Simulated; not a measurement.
Sr₈NbTi₇O₂₄: geometry relaxation (part 1 of 3)

- system: Sr₈NbTi₇O₂₄ (defect cell, 40 atoms in the cell)
- method: DFT, PBEsol, PAW, plane waves

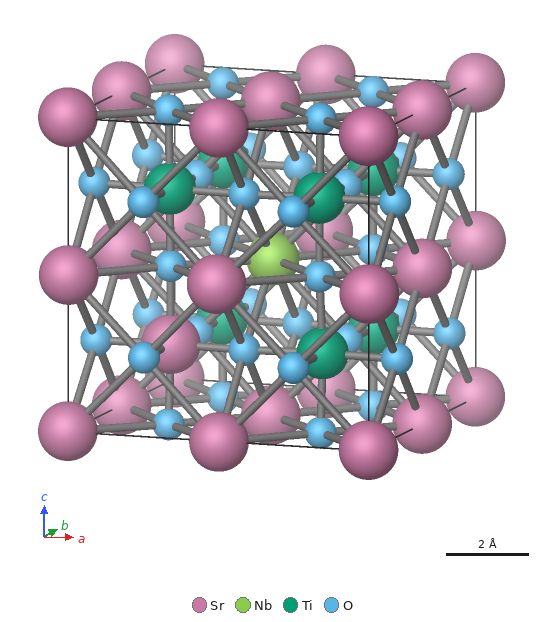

Fig. 1: The structure as given in the input (ball-and-stick view of the cell of the calculation, seen slightly off an axis). An atom can appear more than once, as a periodic image.

**Input**
```yaml
crystal:
  lattice:
    - [7.782821, 0.000000, 0.000000]
    - [0.000000, 7.782821, 0.000000]
    - [0.000000, 0.000000, 7.782821]
  atoms:
    - { symbol: Sr, position: [0.999270, 0.999735, 0.002342] }
    - { symbol: Sr, position: [0.002229, 0.999008, 0.499938] }
    - { symbol: Sr, position: [0.999583, 0.501779, 0.000241] }
    - { symbol: Sr, position: [0.000282, 0.500914, 0.495765] }
    - { symbol: Sr, position: [0.501421, 0.001101, 0.998252] }
    - { symbol: Sr, position: [0.495367, 0.995248, 0.501409] }
    - { symbol: Sr, position: [0.498449, 0.495019, 0.999516] }
    - { symbol: Sr, position: [0.250624, 0.255817, 0.251210], spin: 0.125 }
    - { symbol: Nb, position: [0.504115, 0.498144, 0.496816], spin: 0.125 }
    - { symbol: Ti, position: [0.249687, 0.250135, 0.747389] }
    - { symbol: Ti, position: [0.246465, 0.749477, 0.248808] }
    - { symbol: Ti, position: [0.248601, 0.754895, 0.745591] }
    - { symbol: Ti, position: [0.754794, 0.258249, 0.252378] }
    - { symbol: Ti, position: [0.747381, 0.248362, 0.748834] }
    - { symbol: Ti, position: [0.751592, 0.746661, 0.249085] }
    - { symbol: Ti, position: [0.750654, 0.747961, 0.752906] }
    - { symbol: O, position: [0.245890, 0.248645, 0.996879], spin: 0.125 }
    - { symbol: O, position: [0.251760, 0.248987, 0.501685], spin: 0.125 }
    - { symbol: O, position: [0.249888, 0.747030, 0.998619] }
    - { symbol: O, position: [0.251948, 0.747050, 0.497152] }
    - { symbol: O, position: [0.749683, 0.253937, 0.999485] }
    - { symbol: O, position: [0.747934, 0.247938, 0.498208] }
    - { symbol: O, position: [0.747787, 0.750261, 0.000590] }
    - { symbol: O, position: [0.747841, 0.748223, 0.498850] }
    - { symbol: O, position: [0.004663, 0.250834, 0.250511], spin: 0.125 }
    - { symbol: O, position: [0.997890, 0.252312, 0.750436] }
    - { symbol: O, position: [0.001834, 0.749843, 0.246921] }
    - { symbol: O, position: [0.998899, 0.751720, 0.753666] }
    - { symbol: O, position: [0.498143, 0.249347, 0.249290], spin: 0.125 }
    - { symbol: O, position: [0.498484, 0.248346, 0.745656] }
    - { symbol: O, position: [0.499709, 0.749557, 0.247747] }
    - { symbol: O, position: [0.501864, 0.751822, 0.746789] }
    - { symbol: O, position: [0.252614, 0.999886, 0.251742], spin: 0.125 }
    - { symbol: O, position: [0.251856, 0.995993, 0.747956] }
    - { symbol: O, position: [0.250258, 0.505876, 0.248406], spin: 0.125 }
    - { symbol: O, position: [0.253842, 0.498570, 0.746145] }
    - { symbol: O, position: [0.751029, 0.997796, 0.249281] }
    - { symbol: O, position: [0.750338, 0.999351, 0.747170] }
    - { symbol: O, position: [0.749501, 0.501376, 0.253057] }
    - { symbol: O, position: [0.748134, 0.498655, 0.746492] }
  symmetry: { detect: false }
kpoints:
  mp_grid: { grid: [1, 1, 1], shift: [0.25, 0.25, 0.25] }
hamiltonian:
  xc: pbesol
magnetization:
  spin_polarized: true
scf:
  occupations: { method: fermi_dirac, width: 0.01 }
relax:
  f_tol: 0.03
  max_steps: 80
  escape_saddle: false
  adjacent_minimum: "off"
output:
  forces: true
  eigenvalues: true
  populations: true
  write_density: true
  write_potential: true
  elf: true
  volumetric_format: npy
```

Run on 1 × NVIDIA H100 80GB HBM3, 4 threads of AMD EPYC, 65 GiB of memory available, shared host.

Launch command:
```bash
dft run in.yaml --threads 4 --pin off --max-ram 61750MiB --runs-dir r --events-out ev --progress --plain --backend cuda --devices 0, --max-vram 37GiB
```

**The program's output**
```
Pseudopotentials: kind: paw
Functional definition: PBEsol
  exchange = pbesol_x
  correlation = pbesol_c
Crystal: 40 atoms, lattice volume = 471.423 Å³
Basis set: ecut = 420 eV, 9171 PW (Γ), exchange–correlation on 108×108×108 points (8 copies of the dense FFT grid, shifted against one another)
Bands: 201, of which v1, the nominal top of the filled ones, is band 161 counted from 1 (160 counted from 0)
Symmetry: 1 space group operations
k-points: 1
Non-local potential: Sr, projectors of the file, l = 0: 3, l = 1: 2, l = 2: 2
Non-local potential: Nb, projectors of the file, l = 0: 3, l = 1: 2, l = 2: 2, l = 3: 1
Non-local potential: Ti, projectors of the file, l = 0: 3, l = 1: 2, l = 2: 3, l = 3: 1
Non-local potential: O, projectors of the file, l = 0: 2, l = 1: 2, l = 2: 1
PAW form: soft (Blöchl's): semilocal exchange-correlation on the pseudo side does not see the compensation charge
PAW frozen core: Sr, regenerated for the run's functional, and the local potential with it (the file was generated under x = pbe(κ = 0.804, μ = 0.2195149727645171), c = pbe(β = 0.06672455060314922))
PAW frozen core: Nb, regenerated for the run's functional, and the local potential with it (the file was generated under x = pbe(κ = 0.804, μ = 0.2195149727645171), c = pbe(β = 0.06672455060314922))
PAW frozen core: Ti, regenerated for the run's functional, and the local potential with it (the file was generated under x = pbe(κ = 0.804, μ = 0.2195149727645171), c = pbe(β = 0.06672455060314922))
PAW frozen core: O, regenerated for the run's functional, and the local potential with it (the file was generated under x = pbe(κ = 0.804, μ = 0.2195149727645171), c = pbe(β = 0.06672455060314922))
PAW one-centre angular grid: Sr, 110 points (default); XC on 64 Gauss nodes
PAW one-centre angular grid: Nb, 590 points (default); XC on 64 Gauss nodes
PAW one-centre angular grid: Ti, 590 points (default); XC on 64 Gauss nodes
PAW one-centre angular grid: O, 110 points (default); XC on 64 Gauss nodes
Initial density: superposition of atomic densities (chi_scale 0.1, normalization cell, long waves kept (reshape's long-wave potential 0.10 eV rms))
Starting moments: Σ|m| = 1 μB on 8 of 40 sites
Initial wavefunctions: pseudopotential atomic-orbital guess
Functional: x = pbesol(κ = 0.804, μ = 0.12345679012345678), c = pbesol(β = 0.046)
SCF iter   1: F=—  HF=-63251.048232 eV  |F-HF|=—  |Δ(HF+E_count)|=         —  Δρ=3.26e-2 (↑3.20e-2 ↓3.26e-2)  dr2=3.65e1  dr2_m=8.23e-2  M=0.352 μB ∫|m|=0.653 μB  β_m=0.30  ethr=3.10e-3  ⟨swp⟩=7.0  Hψ=2002  notcnv=0  defer=24
Mixer restart at iter 1: flushing history
preconditioner: auto → Kerker (q_TF=auto, 2.559 Å⁻¹)  [metal: Δε(μ)=0.011 eV  Ē_g=12.426 eV  σ=0.010 eV  W_gap=0.26  n_scr=146 (ndim 8)  ℏωp=26.5 eV  f_vac=0.000  D(μ)=54.89/eV (n_scr^D=750)]
spin=Collinear: Kerker preconditioning applied to the charge; magnetization (m = ρ↑ − ρ↓) channel mixes plain (no charge-response kernel on spin).
SCF iter   2: F=—  HF=-63255.210306 eV  |F-HF|=—  |Δ(HF+E_count)|=    4.16e0  Δρ=2.44e-2 (↑2.31e-2 ↓2.44e-2)  dr2=2.71e1  dr2_m=7.52e-2  M=0.307 μB ∫|m|=0.744 μB  β_m=0.65  ethr=3.10e-3  ⟨swp⟩=2.0  Hψ=474  notcnv=0  defer=66
SCF iter   3: F=—  HF=-63260.934249 eV  |F-HF|=—  |Δ(HF+E_count)|=    5.72e0  Δρ=1.40e-2 (↑1.40e-2 ↓1.40e-2)  dr2=1.08e1  dr2_m=6.29e-3  M=0.397 μB ∫|m|=0.782 μB  β_m=0.63  ethr=3.10e-3  ⟨swp⟩=4.0  Hψ=744  notcnv=0  defer=66
SCF iter   4: F=—  HF=-63257.893769 eV  |F-HF|=—  |Δ(HF+E_count)|=    3.04e0  Δρ=8.12e-3 (↑8.12e-3 ↓7.91e-3)  dr2=3.14e0  dr2_m=1.01e-2  M=0.518 μB ∫|m|=0.842 μB  β_m=0.79  ethr=3.10e-3  ⟨swp⟩=4.0  Hψ=638  notcnv=0  defer=72
SCF iter   5: F=—  HF=-63259.312906 eV  |F-HF|=—  |Δ(HF+E_count)|=    1.42e0  Δρ=7.62e-3 (↑7.62e-3 ↓7.15e-3)  dr2=1.46e0  dr2_m=2.16e-2  M=0.898 μB ∫|m|=1.204 μB  β_m=0.76  ethr=9.77e-4  ⟨swp⟩=2.5  Hψ=782  notcnv=0  defer=72
SCF iter   6: F=—  HF=-63259.257792 eV  |F-HF|=—  |Δ(HF+E_count)|=   5.51e-2  Δρ=3.45e-3 (↑3.45e-3 ↓2.68e-3)  dr2=3.57e-1  dr2_m=9.62e-3  M=1.000 μB ∫|m|=1.256 μB  β_m=0.87  ethr=4.55e-4  ⟨swp⟩=3.0  Hψ=681  notcnv=0  defer=72
SCF iter   7: F=—  HF=-63259.630849 eV  |F-HF|=—  |Δ(HF+E_count)|=         —  Δρ=1.18e-2 (↑1.18e-2 ↓9.22e-3)  dr2=3.40e-1  dr2_m=3.94e-1  M=2.142 μB ∫|m|=2.471 μB  β_m=1.00  ethr=1.11e-4  ⟨swp⟩=4.0  Hψ=777  notcnv=0  defer=66
Mixer restart at iter 7: flushing history
SCF iter   8: F=—  HF=-63259.411447 eV  |F-HF|=—  |Δ(HF+E_count)|=   2.19e-1  Δρ=3.85e-3 (↑3.60e-3 ↓3.85e-3)  dr2=2.17e-1  dr2_m=7.93e-3  M=1.909 μB ∫|m|=2.353 μB  β_m=0.87  ethr=1.56e-5  ⟨swp⟩=4.0  Hψ=922  notcnv=0  defer=66
SCF iter   9: F=—  HF=-63259.427566 eV  |F-HF|=—  |Δ(HF+E_count)|=   1.61e-2  Δρ=3.26e-3 (↑3.26e-3 ↓3.17e-3)  dr2=1.78e-1  dr2_m=1.50e-3  M=1.997 μB ∫|m|=2.451 μB  β_m=0.68  ethr=1.56e-5  ⟨swp⟩=3.5  Hψ=824  notcnv=0  defer=66
SCF iter  10: F=—  HF=-63259.392438 eV  |F-HF|=—  |Δ(HF+E_count)|=   3.51e-2  Δρ=8.87e-4 (↑7.08e-4 ↓8.87e-4)  dr2=9.59e-3  dr2_m=1.61e-3  M=1.905 μB ∫|m|=2.371 μB  β_m=0.84  ethr=1.56e-5  ⟨swp⟩=3.0  Hψ=740  notcnv=0  defer=66
SCF iter  11: F=—  HF=-63259.395716 eV  |F-HF|=—  |Δ(HF+E_count)|=   3.28e-3  Δρ=5.19e-4 (↑4.18e-4 ↓5.19e-4)  dr2=5.73e-3  dr2_m=4.83e-4  M=1.896 μB ∫|m|=2.369 μB  β_m=0.92  ethr=2.99e-6  ⟨swp⟩=2.5  Hψ=671  notcnv=0  defer=66
SCF iter  12: F=—  HF=-63259.394950 eV  |F-HF|=—  |Δ(HF+E_count)|=   7.66e-4  Δρ=6.72e-4 (↑6.72e-4 ↓6.63e-4)  dr2=4.99e-3  dr2_m=9.20e-4  M=1.970 μB ∫|m|=2.444 μB  β_m=0.84  ethr=1.79e-6  ⟨swp⟩=2.5  Hψ=724  notcnv=0  defer=66
SCF iter  13: F=—  HF=-63259.395161 eV  |F-HF|=—  |Δ(HF+E_count)|=   2.11e-4  Δρ=3.63e-4 (↑3.28e-4 ↓3.63e-4)  dr2=1.61e-3  dr2_m=3.03e-4  M=1.975 μB ∫|m|=2.446 μB  β_m=0.92  ethr=1.55e-6  ⟨swp⟩=2.0  Hψ=615  notcnv=0  defer=66
SCF iter  14: F=—  HF=-63259.395099 eV  |F-HF|=—  |Δ(HF+E_count)|=   6.18e-5  Δρ=2.34e-4 (↑2.34e-4 ↓1.99e-4)  dr2=8.82e-4  dr2_m=4.26e-5  M=1.958 μB ∫|m|=2.424 μB  β_m=0.74  ethr=5.03e-7  ⟨swp⟩=2.5  Hψ=699  notcnv=0  defer=66
SCF iter  15: F=—  HF=-63259.395059 eV  |F-HF|=—  |Δ(HF+E_count)|=   3.94e-5  Δρ=1.66e-4 (↑1.66e-4 ↓1.04e-4)  dr2=3.84e-4  dr2_m=4.73e-5  M=1.954 μB ∫|m|=2.420 μB  β_m=0.87  ethr=2.75e-7  ⟨swp⟩=2.0  Hψ=592  notcnv=0  defer=66
SCF iter  16: F=—  HF=-63259.395078 eV  |F-HF|=—  |Δ(HF+E_count)|=   1.86e-5  Δρ=5.59e-5 (↑5.59e-5 ↓5.19e-5)  dr2=1.17e-4  dr2_m=3.26e-6  M=1.958 μB ∫|m|=2.424 μB  β_m=0.93  ethr=1.19e-7  ⟨swp⟩=2.0  Hψ=653  notcnv=0  defer=66
SCF iter  17: F=—  HF=-63259.395067 eV  |F-HF|=—  |Δ(HF+E_count)|=   1.06e-5  Δρ=8.95e-5 (↑6.76e-5 ↓8.95e-5)  dr2=8.83e-5  dr2_m=9.26e-6  M=1.955 μB ∫|m|=2.424 μB  β_m=0.79  ethr=3.65e-8  ⟨swp⟩=2.0  Hψ=677  notcnv=0  defer=66
SCF iter  18: F=—  HF=-63259.395063 eV  |F-HF|=—  |Δ(HF+E_count)|=   4.13e-6  Δρ=4.17e-5 (↑4.17e-5 ↓3.31e-5)  dr2=1.43e-5  dr2_m=2.90e-6  M=1.959 μB ∫|m|=2.429 μB  β_m=0.90  ethr=2.75e-8  ⟨swp⟩=2.0  Hψ=669  notcnv=0  defer=66
SCF iter  19: F=—  HF=-63259.395064 eV  |F-HF|=—  |Δ(HF+E_count)|=   1.00e-6  Δρ=3.60e-5 (↑3.55e-5 ↓3.60e-5)  dr2=1.70e-5  dr2_m=2.83e-6  M=1.956 μB ∫|m|=2.427 μB  β_m=0.90  ethr=4.44e-9  ⟨swp⟩=2.0  Hψ=694  notcnv=0  defer=66
SCF iter  20: F=—  HF=-63259.395063 eV  |F-HF|=—  |Δ(HF+E_count)|=   1.52e-6  Δρ=1.76e-5 (↑1.76e-5 ↓7.99e-6)  dr2=2.58e-6  dr2_m=3.21e-7  M=1.957 μB ∫|m|=2.428 μB  β_m=0.90  ethr=4.44e-9  ⟨swp⟩=2.0  Hψ=649  notcnv=0  defer=66
relax step   1: F+E_penalty+E_count = -63259.39506294 eV  Δ(F+E_penalty+E_count) = +0.000e0 eV  max|allowed force component| = 8.699e0 eV/Å  Δτ_max = 0.0000 Å  (24 SCF iters, dr2 threshold 2.25e-5 eV, accepted)
Initial density: handed on by an earlier stage of this run
Starting moments: Σ|m| = 1 μB on 8 of 40 sites; this step starts from the density that it was given
Initial wavefunctions: those handed on with the density
preconditioner: auto → Kerker (q_TF=auto, 2.559 Å⁻¹)  [metal: Δε(μ)=0.019 eV  Ē_g=12.107 eV  σ=0.010 eV  W_gap=0.44  n_scr=146 (ndim 8)  ℏωp=26.5 eV  f_vac=0.001  D(μ)=40.43/eV (n_scr^D=460)]
spin=Collinear: Kerker preconditioning applied to the charge; magnetization (m = ρ↑ − ρ↓) channel mixes plain (no charge-response kernel on spin).
relax step   2: F+E_penalty+E_count = -63264.28594284 eV  Δ(F+E_penalty+E_count) = -4.891e0 eV  max|allowed force component| = 1.834e0 eV/Å  Δτ_max = 0.1947 Å  (13 SCF iters, dr2 threshold 1.00e-4 eV, accepted)
preconditioner: auto → Resta (q_TF=auto, 2.559 Å⁻¹)  ε∞=5.8  [insulator: Δε(μ)=0.222 eV  Ē_g=12.124 eV  σ=0.010 eV  W_gap=1.00  n_scr=146 (ndim 8)  ℏωp=26.5 eV  f_vac=0.000  D(μ)=0.00/eV (n_scr^D=0)  ε∞_Penn≈5.8]
spin=Collinear: Resta preconditioning applied to the charge; magnetization (m = ρ↑ − ρ↓) channel mixes plain (no charge-response kernel on spin).
relax step   3: F+E_penalty+E_count = -63265.62453043 eV  Δ(F+E_penalty+E_count) = -1.339e0 eV  max|allowed force component| = 2.317e0 eV/Å  Δτ_max = 0.1746 Å  (9 SCF iters, dr2 threshold 1.00e-4 eV, accepted)
preconditioner: auto → Resta (q_TF=auto, 2.559 Å⁻¹)  ε∞=5.7  [insulator: Δε(μ)=0.310 eV  Ē_g=12.270 eV  σ=0.010 eV  W_gap=1.00  n_scr=146 (ndim 8)  ℏωp=26.5 eV  f_vac=0.000  D(μ)=0.00/eV (n_scr^D=0)  ε∞_Penn≈5.7]
spin=Collinear: Resta preconditioning applied to the charge; magnetization (m = ρ↑ − ρ↓) channel mixes plain (no charge-response kernel on spin).
relax step   4: F+E_penalty+E_count = -63267.03034166 eV  Δ(F+E_penalty+E_count) = -1.406e0 eV  max|allowed force component| = 1.818e0 eV/Å  Δτ_max = 0.1950 Å  (10 SCF iters, dr2 threshold 1.00e-4 eV, accepted)
preconditioner: auto → Resta (q_TF=auto, 2.559 Å⁻¹)  ε∞=5.6  [insulator: Δε(μ)=0.170 eV  Ē_g=12.393 eV  σ=0.010 eV  W_gap=1.00  n_scr=146 (ndim 8)  ℏωp=26.5 eV  f_vac=0.001  D(μ)=0.04/eV (n_scr^D=0)  ε∞_Penn≈5.6]
spin=Collinear: Resta preconditioning applied to the charge; magnetization (m = ρ↑ − ρ↓) channel mixes plain (no charge-response kernel on spin).
relax step   5: F+E_penalty+E_count = -63267.80300644 eV  Δ(F+E_penalty+E_count) = -7.727e-1 eV  max|allowed force component| = 1.932e0 eV/Å  Δτ_max = 0.1955 Å  (8 SCF iters, dr2 threshold 1.00e-4 eV, accepted)
preconditioner: auto → Resta (q_TF=auto, 2.559 Å⁻¹)  ε∞=5.6  [insulator: Δε(μ)=0.301 eV  Ē_g=12.412 eV  σ=0.010 eV  W_gap=1.00  n_scr=146 (ndim 8)  ℏωp=26.5 eV  f_vac=0.001  D(μ)=0.00/eV (n_scr^D=0)  ε∞_Penn≈5.6]
spin=Collinear: Resta preconditioning applied to the charge; magnetization (m = ρ↑ − ρ↓) channel mixes plain (no charge-response kernel on spin).
relax step   6: F+E_penalty+E_count = -63269.19113132 eV  Δ(F+E_penalty+E_count) = -1.388e0 eV  max|allowed force component| = 1.154e0 eV/Å  Δτ_max = 0.2000 Å  (8 SCF iters, dr2 threshold 1.00e-4 eV, accepted)
preconditioner: auto → Resta (q_TF=auto, 2.559 Å⁻¹)  ε∞=5.6  [insulator: Δε(μ)=0.267 eV  Ē_g=12.432 eV  σ=0.010 eV  W_gap=1.00  n_scr=146 (ndim 8)  ℏωp=26.5 eV  f_vac=0.002  D(μ)=0.00/eV (n_scr^D=0)  ε∞_Penn≈5.6]
spin=Collinear: Resta preconditioning applied to the charge; magnetization (m = ρ↑ − ρ↓) channel mixes plain (no charge-response kernel on spin).
relax step   7: F+E_penalty+E_count = -63270.16136141 eV  Δ(F+E_penalty+E_count) = -9.702e-1 eV  max|allowed force component| = 1.667e0 eV/Å  Δτ_max = 0.1963 Å  (10 SCF iters, dr2 threshold 1.00e-4 eV, accepted)
preconditioner: auto → Resta (q_TF=auto, 2.559 Å⁻¹)  ε∞=5.6  [insulator: Δε(μ)=0.313 eV  Ē_g=12.382 eV  σ=0.010 eV  W_gap=1.00  n_scr=146 (ndim 8)  ℏωp=26.5 eV  f_vac=0.002  D(μ)=0.00/eV (n_scr^D=0)  ε∞_Penn≈5.6]
spin=Collinear: Resta preconditioning applied to the charge; magnetization (m = ρ↑ − ρ↓) channel mixes plain (no charge-response kernel on spin).
relax step   8: F+E_penalty+E_count = -63270.83468376 eV  Δ(F+E_penalty+E_count) = -6.733e-1 eV  max|allowed force component| = 1.076e0 eV/Å  Δτ_max = 0.2000 Å  (10 SCF iters, dr2 threshold 1.00e-4 eV, accepted)
preconditioner: auto → Resta (q_TF=auto, 2.559 Å⁻¹)  ε∞=5.6  [insulator: Δε(μ)=0.250 eV  Ē_g=12.329 eV  σ=0.010 eV  W_gap=1.00  n_scr=146 (ndim 8)  ℏωp=26.5 eV  f_vac=0.003  D(μ)=0.00/eV (n_scr^D=0)  ε∞_Penn≈5.6]
spin=Collinear: Resta preconditioning applied to the charge; magnetization (m = ρ↑ − ρ↓) channel mixes plain (no charge-response kernel on spin).
relax step   9: F+E_penalty+E_count = -63271.43355505 eV  Δ(F+E_penalty+E_count) = -5.989e-1 eV  max|allowed force component| = 4.765e-1 eV/Å  Δτ_max = 0.1975 Å  (12 SCF iters, dr2 threshold 1.00e-4 eV, accepted)
preconditioner: auto → Resta (q_TF=auto, 2.559 Å⁻¹)  ε∞=5.7  [insulator: Δε(μ)=0.199 eV  Ē_g=12.311 eV  σ=0.010 eV  W_gap=1.00  n_scr=146 (ndim 8)  ℏωp=26.5 eV  f_vac=0.004  D(μ)=0.01/eV (n_scr^D=0)  ε∞_Penn≈5.7]
spin=Collinear: Resta preconditioning applied to the charge; magnetization (m = ρ↑ − ρ↓) channel mixes plain (no charge-response kernel on spin).
```

The PBEsol relaxation behind this (40 atoms in its input) needed 61 s on one NVIDIA H100 GPU, with 4 threads of AMD EPYC 7R13. The machine was shared, so the time is rough. The program was a development build.
